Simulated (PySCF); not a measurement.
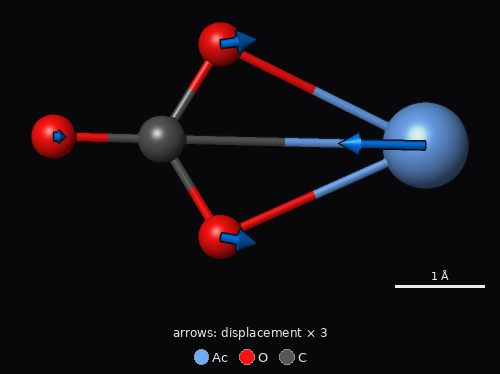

A relaxation of AcCO3 (charge +1). The starting structure is drawn; blue arrows show the displacements, 3 times their true length. The two geometries are superimposed by the best rigid fit.

The picture is a ball-and-stick view, seen at a tilt.

Theory: RKS BP86, Ac Stuttgart RSC 1997 with ECP60, O def2-SVP, C def2-SVP; non-relativistic Hamiltonian with scalar-relativistic core potentials; density fitting (PySCF 2.14.0). Settings: symmetry kept (C2v).

Question: Which element moves most?

Answer: Actinium: up to 0.34 Å, against 0.15 Å for oxygen.

Question: What happened in the run?

Answer: The largest move after the best rigid fit is that of the Ac atom, 0.34 Å. Largest moves by element: Ac 0.34 Å, O 0.15 Å, C 0.01 Å. Among the contacts that change: Ac–O 2.610 → 2.191 Å, Ac–C 3.047 → 2.717 Å, C–O 1.293 → 1.401 Å, C–O 1.250 → 1.190 Å. Among the angles between lasting bonds that change: O–Ac–O 49.9° → 61.7°, O–C–O 116.6° → 106.7°, O–Ac–C 24.9° → 30.9°. Over 8 geometry steps the energy falls by 2.108 eV. The largest force component goes from 5.3 to 0.0042 eV/Å.

Time and hardware: the PySCF run behind this (5 atoms in its input) took 59 s on 4 threads of Intel Xeon Platinum 8375C (Ice Lake). The host was shared with other jobs.
